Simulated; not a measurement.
# Geometry relaxation of Si$_{2}$H$_{3}$F$_{3}$ (charge −1)

System: Si$_{2}$H$_{3}$F$_{3}$, charge −1, multiplicity 2.
Method: r2SCAN/def2-SVP, UKS.

The geometry comes from this level: PBE0-D4/def2-TZVP. Figures and captions count atoms from 1; the log counts them from 0 in places.

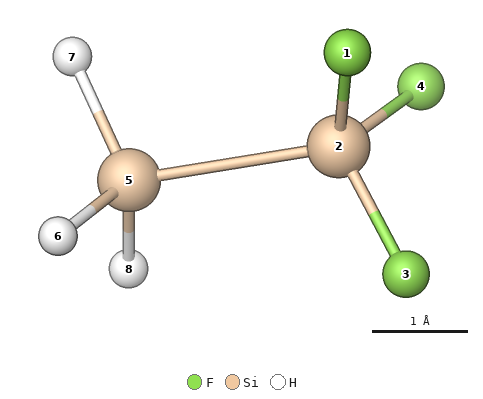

The structure as given in the input (ball-and-stick view, seen at a tilt; atoms are numbered from 1 in the order of the input).

### Key numbers

- outcome: converged
- total energy: −879.894764 hartree
- basis functions: 93
- largest force: 0.007 eV/Å
- ⟨S²⟩: 0.760
- SCF solution under orbital rotations: stable
- hardware: 1 thread of Arm Neoverse V2, 24 GiB of memory available, shared host
- wall time: 3.8 min
- peak memory: 0.27 GiB

### The input
```yaml
crystal:
  periodic: [false, false, false]
  atoms:
    - {symbol: F, position_ang: [1.310500, -1.060500, 1.504800]}
    - {symbol: Si, position_ang: [0.534400, -0.990500, 0.128500]}
    - {symbol: F, position_ang: [-0.479300, -2.204500, 0.107900]}
    - {symbol: F, position_ang: [1.595600, -1.255900, -1.013900]}
    - {symbol: Si, position_ang: [-0.550700, 1.050400, -0.152600]}
    - {symbol: H, position_ang: [-1.525600, 1.227900, 0.951900]}
    - {symbol: H, position_ang: [0.460600, 2.135800, -0.122800]}
    - {symbol: H, position_ang: [-1.253300, 1.040400, -1.459500]}
basis:
  gaussian:
    orbitals: def2-SVP
total_charge: -1
magnetization:
  spin_polarized: true
  initial_magnetization: 1
hamiltonian:
  xc: r2scan
relax: {}
```

Run as:
```bash
dft run job.yaml --threads 1 --pin off --max-ram 3480MiB --events-out events.jsonl --progress --plain --runs-dir runs
```

### Log
```
The last accepted step is kept in runs//last_step.txt (removed where the run ends without a failure and the disk answers)
Functional definition: r2SCAN
  name "r2SCAN"
  parameter k0 = 0.174
  parameter k1 = 0.065
  parameter a1 = 4.9479
  exchange = r2scan_x(k0 = k0, k1 = k1, a1 = a1)
  correlation = r2scan_c
1010 factors; their error is unknown
mean field evaluation 1: about -23939.1984 eV, gradient 1.6e1 eV
mean field evaluation 2: about -23938.1458 eV, gradient 2.0e1 eV
mean field evaluation 4: about -23941.4397 eV, gradient 1.2e0 eV
mean field evaluation 8: about -23941.4514 eV, gradient 7.4e-2 eV
mean field evaluation 16: about -23941.3662 eV, gradient 1.7e-2 eV
mean field evaluation 32: about -23941.3661 eV, gradient 8.6e-6 eV
mean field evaluation 64: about -23941.3659 eV, gradient 2.8e-4 eV
mean field -23941.36612489 eV, -879.8289770489 hartree, gradient 6.4e-7 eV, S^2 0.754167; 5 other end points of the search recorded, 0 dependent functions left out
the calculation of the forces begins
reference -23941.36613576 eV, -879.8289774483 hartree; 30, 29 occupied and 63, 64 virtual orbitals, 1010 factors
relax step   1: F+E_penalty+E_count = -23941.36612489 eV  Δ(F+E_penalty+E_count) = +0.000e0 eV  max|allowed force component| = 5.242e0 eV/Å  Δτ_max = 0.0000 Å  (340 SCF iters, accepted)
these checks for a lower state are left out or cut short: starts, cluster_reference, orbital_swaps, neighbouring_geometries, increment
1010 factors; their error is unknown
mean field evaluation 96: about -23941.6453 eV, gradient 7.2e0 eV
mean field -23942.25160622 eV, -879.8615178878 hartree, gradient 9.5e-6 eV, S^2 0.754280; 1 other end points of the search recorded, 0 dependent functions left out
[... from here on the field's lines of each further geometry are left out, up to the last ...]
relax step   2: F+E_penalty+E_count = -23942.25160622 eV  Δ(F+E_penalty+E_count) = -8.855e-1 eV  max|allowed force component| = 2.397e0 eV/Å  Δτ_max = 0.1991 Å  (62 SCF iters, accepted)
relax step   3: F+E_penalty+E_count = -23942.41614567 eV  Δ(F+E_penalty+E_count) = -1.645e-1 eV  max|allowed force component| = 7.024e-1 eV/Å  Δτ_max = 0.0755 Å  (38 SCF iters, accepted)
relax step   4: F+E_penalty+E_count = -23942.44183758 eV  Δ(F+E_penalty+E_count) = -2.569e-2 eV  max|allowed force component| = 1.798e-1 eV/Å  Δτ_max = 0.0330 Å  (37 SCF iters, accepted)
relax step   5: F+E_penalty+E_count = -23942.45573693 eV  Δ(F+E_penalty+E_count) = -1.390e-2 eV  max|allowed force component| = 2.600e-1 eV/Å  Δτ_max = 0.0332 Å  (37 SCF iters, accepted)
relax step   6: F+E_penalty+E_count = -23942.65166908 eV  Δ(F+E_penalty+E_count) = -1.959e-1 eV  max|allowed force component| = 7.428e-1 eV/Å  Δτ_max = 0.1147 Å  (40 SCF iters, accepted)
relax step   7: F+E_penalty+E_count = -23943.02118111 eV  Δ(F+E_penalty+E_count) = -3.695e-1 eV  max|allowed force component| = 1.264e0 eV/Å  Δτ_max = 0.1961 Å  (38 SCF iters, accepted)
relax step   8: F+E_penalty+E_count = -23943.11548320 eV  Δ(F+E_penalty+E_count) = -9.430e-2 eV  max|allowed force component| = 3.550e-1 eV/Å  Δτ_max = 0.1950 Å  (40 SCF iters, accepted)
relax step   9: F+E_penalty+E_count = -23943.14663220 eV  Δ(F+E_penalty+E_count) = -3.115e-2 eV  max|allowed force component| = 1.552e-1 eV/Å  Δτ_max = 0.0814 Å  (34 SCF iters, accepted)
relax step  10: F+E_penalty+E_count = -23943.15363327 eV  Δ(F+E_penalty+E_count) = -7.001e-3 eV  max|allowed force component| = 4.844e-2 eV/Å  Δτ_max = 0.0427 Å  (35 SCF iters, accepted)
relax step  11: F+E_penalty+E_count = -23943.15506167 eV  Δ(F+E_penalty+E_count) = -1.428e-3 eV  max|allowed force component| = 3.627e-2 eV/Å  Δτ_max = 0.0200 Å  (35 SCF iters, accepted)
relax step  12: F+E_penalty+E_count = -23943.15588162 eV  Δ(F+E_penalty+E_count) = -8.199e-4 eV  max|allowed force component| = 3.473e-2 eV/Å  Δτ_max = 0.0199 Å  (35 SCF iters, accepted)
relax step  13: F+E_penalty+E_count = -23943.15582482 eV  Δ(F+E_penalty+E_count) = +5.679e-5 eV  max|allowed force component| = 3.555e-2 eV/Å  Δτ_max = 0.0210 Å  (35 SCF iters, rejected (line search))
relax step  14: F+E_penalty+E_count = -23943.15617249 eV  Δ(F+E_penalty+E_count) = -2.909e-4 eV  max|allowed force component| = 1.165e-2 eV/Å  Δτ_max = 0.0102 Å  (36 SCF iters, accepted)
the calculation of the forces begins
reference -23943.15626681 eV, -879.8947635509 hartree; 30, 29 occupied and 63, 64 virtual orbitals, 1010 factors
relax step  15: F+E_penalty+E_count = -23943.15625569 eV  Δ(F+E_penalty+E_count) = -8.320e-5 eV  max|allowed force component| = 6.803e-3 eV/Å  Δτ_max = 0.0096 Å  (35 SCF iters, accepted)
```

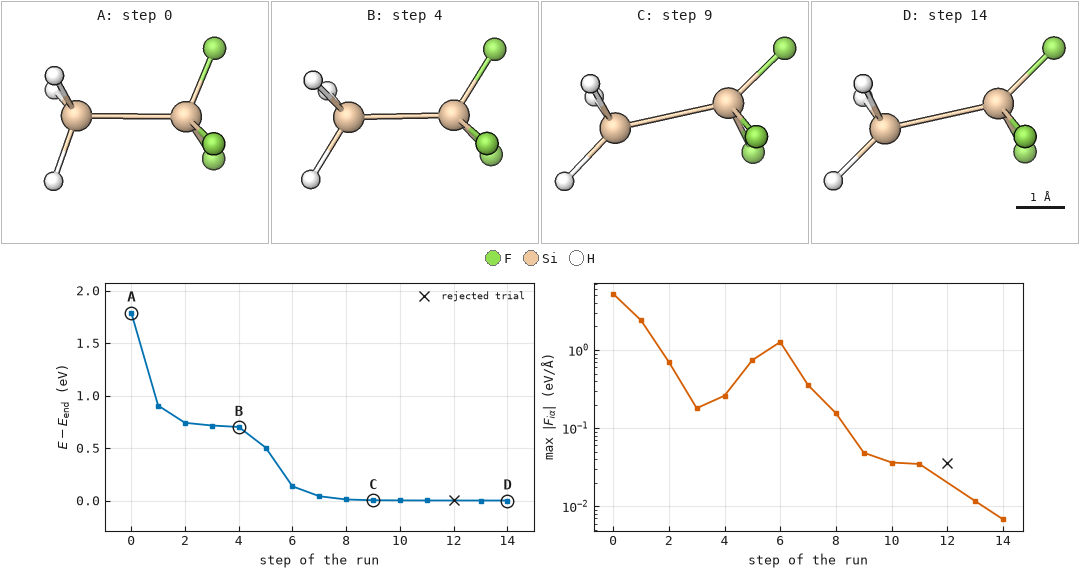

Frames of the relaxation (ball-and-stick view, seen at a tilt) above the curves, on which the letters mark them (the first geometry is step 0 here and step 1 in the log).

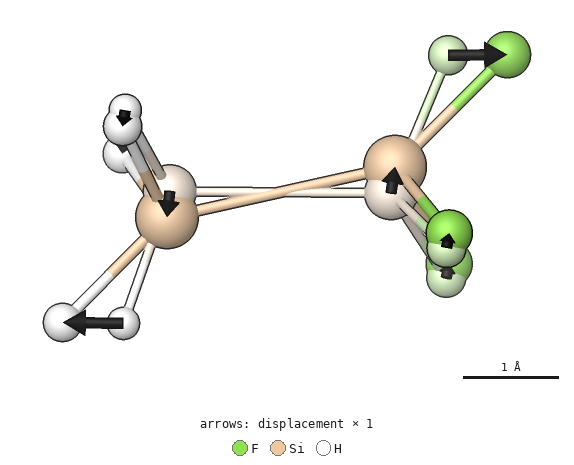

Start (faint) and end (solid) with the displacements as black arrows, at true length (ball-and-stick view, seen at a tilt). The two geometries are laid on each other by the best rigid fit. The energy falls by 1.790 eV in 14 geometry steps. Largest force component: 5.2 eV/Å at the start, 0.0068 eV/Å at the end. The line search rejected the trial step at point 12 (counted from 0) and went back. H6 moves most after the best rigid fit: 0.64 Å. By element the largest moves are H 0.64 Å, F 0.62 Å, Si 0.28 Å. Among the contacts that change: Si2–Si5 2.328 → 2.461 Å, Si2–F4 1.582 → 1.677 Å, Si5–H6 1.484 → 1.565 Å, F1–Si2 1.582 → 1.656 Å. Among the angles that change: Si2–Si5–H6 108.7° → 147.2°, F4–Si2–Si5 111.9° → 147.5°, H6–Si5–H7 110.2° → 99.6°. (Atoms are counted from 1 in the order of the input.)

```
1010 factors; their error is unknown
mean field -23943.15625569 eV, -879.8947631424 hartree, gradient 1.3e-5 eV, S^2 0.760386; 1 other end points of the search recorded, 0 dependent functions left out
the calculation of the forces begins
reference -23943.15626681 eV, -879.8947635509 hartree; 30, 29 occupied and 63, 64 virtual orbitals, 1010 factors
Total energy: -23943.15626681 eV, -879.8947635509 hartree
Atom 0 at     1.420061    -1.056567     1.386626 Å, force    -0.003651    -0.004024    -0.000306 eV/Å
Atom 1 at     0.701042    -0.980064    -0.102790 Å, force     0.000722    -0.000250    -0.006803 eV/Å
Atom 2 at    -0.404160    -2.210697    -0.027349 Å, force     0.002378     0.003280     0.005122 eV/Å
Atom 3 at     1.884033    -1.805608    -0.958088 Å, force     0.001397     0.001455     0.001280 eV/Å
Atom 4 at    -0.709168     1.028871     0.076183 Å, force     0.001727    -0.001422     0.002183 eV/Å
Atom 5 at    -1.817209     1.791998     0.876078 Å, force     0.000824     0.000574    -0.003049 eV/Å
Atom 6 at     0.346294     2.116998     0.002575 Å, force    -0.001272    -0.000774     0.000030 eV/Å
Atom 7 at    -1.328693     1.058170    -1.308935 Å, force    -0.002126     0.001162     0.001541 eV/Å
Dipole moment:     0.249982    -0.341980    -0.043246 e Å
```

### Trajectory as extended XYZ (Å, eV, eV/Å), 15 frames, from step=1 to step=15
```
8
Properties=species:S:1:pos:R:3:forces:R:3 step=1 energy=-23941.36613
F     1.3105   -1.0605    1.5048    1.2829  -0.6009   1.8621
Si    0.5344   -0.9905    0.1285   -2.7890   5.2419  -0.7206
F    -0.4793   -2.2045    0.1079   -0.6053  -2.7364  -0.2967
F     1.5956   -1.2559   -1.0139    1.6567  -1.7047  -1.5185
Si   -0.5507    1.0504   -0.1526    1.2721  -3.3144  -0.4506
H    -1.5256    1.2279    0.9519   -0.6663   1.3758   0.9127
H     0.4606    2.1358   -0.1228    0.0416   1.6976   0.5309
H    -1.2533    1.0404   -1.4595   -0.1927   0.0411  -0.3192
8
Properties=species:S:1:pos:R:3:forces:R:3 step=2 energy=-23942.25161
F     1.2942   -1.0554    1.4789    0.7241  -0.3316   1.0576
Si    0.5097   -0.9980    0.0764   -1.1448   2.3967  -0.0920
F    -0.4203   -2.3157    0.0862   -0.2055  -1.4054  -0.2692
F     1.6283   -1.3794   -1.0212    0.7325  -0.9797  -0.7752
Si   -0.5067    0.9702   -0.1390    0.0445   0.0198   0.1027
H    -1.5141    1.4265    0.9581   -0.1542   0.1344   0.0887
H     0.3404    2.2739   -0.0451    0.0343   0.2181  -0.0122
H    -1.2394    1.0209   -1.4500   -0.0308  -0.0523  -0.1004
8
Properties=species:S:1:pos:R:3:forces:R:3 step=3 energy=-23942.41615
F     1.3262   -1.1086    1.4926    0.1368  -0.0430   0.2148
Si    0.5061   -0.9853    0.0794   -0.2331   0.7024   0.1433
F    -0.3798   -2.3717    0.0649   -0.0160  -0.3505  -0.1698
F     1.6345   -1.4527   -1.0233    0.1014  -0.3068  -0.2292
Si   -0.5097    0.9936   -0.1241   -0.0961   0.4018   0.1750
H    -1.5533    1.4909    0.9539    0.0841  -0.1156  -0.1121
H     0.3115    2.3421   -0.0543   -0.0353  -0.1847  -0.0442
H    -1.2433    1.0348   -1.4446    0.0582  -0.1035   0.0223
8
Properties=species:S:1:pos:R:3:forces:R:3 step=4 energy=-23942.44184
F     1.3340   -1.1143    1.5002   -0.0327   0.0335  -0.0387
Si    0.5016   -0.9612    0.0841    0.1330  -0.0526   0.0981
F    -0.3718   -2.3721    0.0430   -0.0033   0.0430  -0.0611
F     1.6214   -1.4720   -1.0303   -0.0399  -0.0314  -0.0250
Si   -0.5126    1.0147   -0.1079   -0.0739   0.1798   0.0872
H    -1.5657    1.4944    0.9532    0.0377  -0.0106  -0.0749
H     0.3139    2.3475   -0.0605   -0.0434  -0.1279  -0.0111
H    -1.2286    1.0060   -1.4376    0.0224  -0.0337   0.0256
8
Properties=species:S:1:pos:R:3:forces:R:3 step=5 energy=-23942.45574
F     1.3457   -1.1223    1.5035   -0.0433   0.0306  -0.0780
Si    0.5190   -0.9490    0.0853    0.2600  -0.0807  -0.1118
F    -0.3825   -2.3448    0.0275   -0.0219   0.2189   0.0010
F     1.6245   -1.4895   -1.0350    0.0459  -0.0784   0.0314
Si   -0.5195    1.0198   -0.0957   -0.1240  -0.0410   0.1379
H    -1.5779    1.5082    0.9445   -0.1437   0.1549  -0.0072
H     0.3090    2.3365   -0.0574    0.0453  -0.1863   0.0091
H    -1.2261    0.9842   -1.4284   -0.0182  -0.0180   0.0176
8
Properties=species:S:1:pos:R:3:forces:R:3 step=6 energy=-23942.65167
F     1.3632   -1.1105    1.4923   -0.0630   0.0673  -0.1825
Si    0.5871   -0.9113    0.0451    0.7342  -0.7428  -0.6755
F    -0.4189   -2.2417   -0.0012   -0.0283   0.5775   0.1381
F     1.6811   -1.5892   -1.0306    0.2166  -0.1527   0.2101
Si   -0.5516    1.0127   -0.0638   -0.5147   0.3634   0.6688
H    -1.6399    1.5482    0.9343   -0.3608   0.3903  -0.1378
H     0.3236    2.2833   -0.0326    0.0520  -0.5214  -0.0466
H    -1.2525    0.9516   -1.3992   -0.0361   0.0185   0.0253
8
Properties=species:S:1:pos:R:3:forces:R:3 step=7 energy=-23943.02118
F     1.3776   -1.0668    1.4509    0.1005   0.0212  -0.2309
Si    0.6935   -0.8855   -0.0493    0.3837  -1.2644  -0.3985
F    -0.4529   -2.1051   -0.0326    0.1760   0.3756   0.0132
F     1.7830   -1.7559   -1.0143   -0.0562   0.1826   0.4031
Si   -0.6166    1.0066    0.0150   -0.5876   0.5752   0.5905
H    -1.7575    1.6395    0.9134   -0.0005   0.0679  -0.2306
H     0.3484    2.1798    0.0014   -0.0306  -0.0883  -0.1217
H    -1.2833    0.9304   -1.3403    0.0146   0.1303  -0.0250
8
Properties=species:S:1:pos:R:3:forces:R:3 step=8 energy=-23943.11548
F     1.4219   -1.0649    1.3923    0.1735  -0.0918  -0.1365
Si    0.7704   -0.9651   -0.1295   -0.3550  -0.3158   0.1333
F    -0.4402   -2.1137   -0.0381    0.3192   0.1248  -0.1187
F     1.8947   -1.9113   -0.9764   -0.2915   0.2935   0.3196
Si   -0.7000    1.0618    0.0956    0.0137  -0.2317  -0.1041
H    -1.8660    1.7571    0.8845    0.1798  -0.0776  -0.0734
H     0.3188    2.1712    0.0093   -0.0015   0.1754  -0.0204
H    -1.3073    1.0079   -1.2934   -0.0381   0.1233   0.0002
8
Properties=species:S:1:pos:R:3:forces:R:3 step=9 energy=-23943.14663
F     1.4477   -1.1189    1.4062   -0.0207   0.0437  -0.0632
Si    0.7313   -0.9777   -0.0807   -0.0156  -0.0746  -0.1552
F    -0.4205   -2.1723   -0.0131    0.0856   0.1102  -0.0144
F     1.8665   -1.8351   -0.9814   -0.0793   0.0489   0.1348
Si   -0.6871    1.0533    0.0679   -0.1022  -0.1074   0.1466
H    -1.8414    1.7525    0.8642    0.0503   0.0346  -0.0257
H     0.3154    2.1881   -0.0075    0.0283  -0.0245  -0.0089
H    -1.3197    1.0531   -1.3113    0.0537  -0.0310  -0.0139
8
Properties=species:S:1:pos:R:3:forces:R:3 step=10 energy=-23943.15363
F     1.4308   -1.0826    1.3915    0.0314   0.0117  -0.0238
Si    0.7188   -0.9732   -0.0995    0.0047  -0.0176   0.0171
F    -0.4217   -2.1719   -0.0182    0.0059   0.0038  -0.0356
F     1.8686   -1.8322   -0.9698   -0.0135   0.0115   0.0412
Si   -0.6889    1.0367    0.0782   -0.0484   0.0251   0.0024
H    -1.8293    1.7568    0.8708    0.0069   0.0078  -0.0007
H     0.3197    2.1690   -0.0002    0.0223  -0.0454  -0.0001
H    -1.3059    1.0405   -1.3084   -0.0094   0.0031  -0.0005
8
Properties=species:S:1:pos:R:3:forces:R:3 step=11 energy=-23943.15506
F     1.4308   -1.0766    1.3890    0.0142   0.0142  -0.0087
Si    0.7158   -0.9730   -0.1010   -0.0053   0.0014   0.0348
F    -0.4177   -2.1773   -0.0238   -0.0139  -0.0202  -0.0196
F     1.8727   -1.8271   -0.9636    0.0116   0.0028   0.0005
Si   -0.6970    1.0354    0.0805   -0.0003  -0.0054  -0.0363
H    -1.8288    1.7665    0.8716   -0.0031   0.0185   0.0114
H     0.3289    2.1512   -0.0011    0.0051  -0.0147   0.0091
H    -1.3125    1.0440   -1.3073   -0.0083   0.0034   0.0088
8
Properties=species:S:1:pos:R:3:forces:R:3 step=12 energy=-23943.15588
F     1.4276   -1.0677    1.3873   -0.0070   0.0096  -0.0008
Si    0.7091   -0.9758   -0.1020   -0.0035   0.0085   0.0300
F    -0.4108   -2.1924   -0.0294   -0.0199  -0.0168   0.0017
F     1.8784   -1.8177   -0.9580    0.0264  -0.0017  -0.0241
Si   -0.7045    1.0328    0.0798    0.0193  -0.0158  -0.0347
H    -1.8228    1.7818    0.8729   -0.0130   0.0143   0.0147
H     0.3376    2.1334    0.0008   -0.0003  -0.0033   0.0028
H    -1.3225    1.0486   -1.3070   -0.0021   0.0052   0.0105
8
Properties=species:S:1:pos:R:3:forces:R:3 step=13 energy=-23943.15583 accepted=F
F     1.4331   -1.0599    1.3816    0.0062   0.0001   0.0049
Si    0.7030   -0.9795   -0.1019    0.0116   0.0355   0.0125
F    -0.4093   -2.2016   -0.0106   -0.0090  -0.0193  -0.0123
F     1.8711   -1.8128   -0.9691    0.0053  -0.0129  -0.0009
Si   -0.7054    1.0303    0.0780   -0.0041  -0.0029  -0.0246
H    -1.8300    1.7797    0.8655   -0.0044   0.0123   0.0067
H     0.3399    2.1296    0.0154    0.0016  -0.0176   0.0008
H    -1.3103    1.0573   -1.3145   -0.0072   0.0048   0.0128
8
Properties=species:S:1:pos:R:3:forces:R:3 step=14 energy=-23943.15617
F     1.4252   -1.0621    1.3868   -0.0061   0.0019  -0.0022
Si    0.7053   -0.9783   -0.1020   -0.0028   0.0051   0.0070
F    -0.4076   -2.2017   -0.0269   -0.0044  -0.0058   0.0032
F     1.8806   -1.8119   -0.9592    0.0106   0.0000  -0.0073
Si   -0.7067    1.0306    0.0776    0.0052  -0.0051  -0.0116
H    -1.8210    1.7867    0.8730   -0.0039   0.0060   0.0071
H     0.3420    2.1252    0.0033    0.0002  -0.0026   0.0001
H    -1.3255    1.0547   -1.3083    0.0011   0.0006   0.0037
8
Properties=species:S:1:pos:R:3:forces:R:3 step=15 energy=-23943.15626
F     1.4201   -1.0566    1.3866   -0.0037  -0.0040  -0.0003
Si    0.7010   -0.9801   -0.1028    0.0007  -0.0003  -0.0068
F    -0.4042   -2.2107   -0.0273    0.0024   0.0033   0.0051
F     1.8840   -1.8056   -0.9581    0.0014   0.0015   0.0013
Si   -0.7092    1.0289    0.0762    0.0017  -0.0014   0.0022
H    -1.8172    1.7920    0.8761    0.0008   0.0006  -0.0030
H     0.3463    2.1170    0.0026   -0.0013  -0.0008   0.0000
H    -1.3287    1.0582   -1.3089   -0.0021   0.0012   0.0015
```
